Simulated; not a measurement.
# Vibrational modes of LaSb

LaSb, hexagonal, space group P6₃/mmc (No. 194); a = 5.483 Å and c = 6.398 Å. The arrows show how the atoms move in one of the vibrations at the zone centre; half a period later all arrows turn round. Modes computed with PBEsol by linear response (a plane-wave cutoff of 420 eV and 10 × 10 × 6 k-points), at the computed lattice constants.

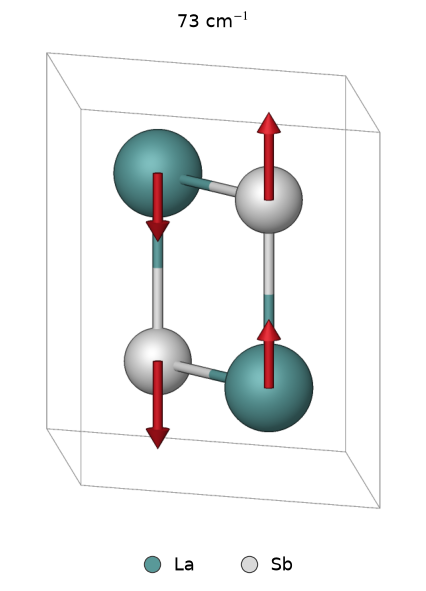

The mode at 73 cm⁻¹: Sb has 59 % of the kinetic energy.

This is a hypothetical crystal: its structure was drawn up for calculations, not measured.

Run time: 1.8 min on 4 threads of Arm Neoverse V1, shared host (DFPT phonons, PBEsol, LaSb, 4 atoms, k-mesh 10×10×6, cutoff 420 eV).
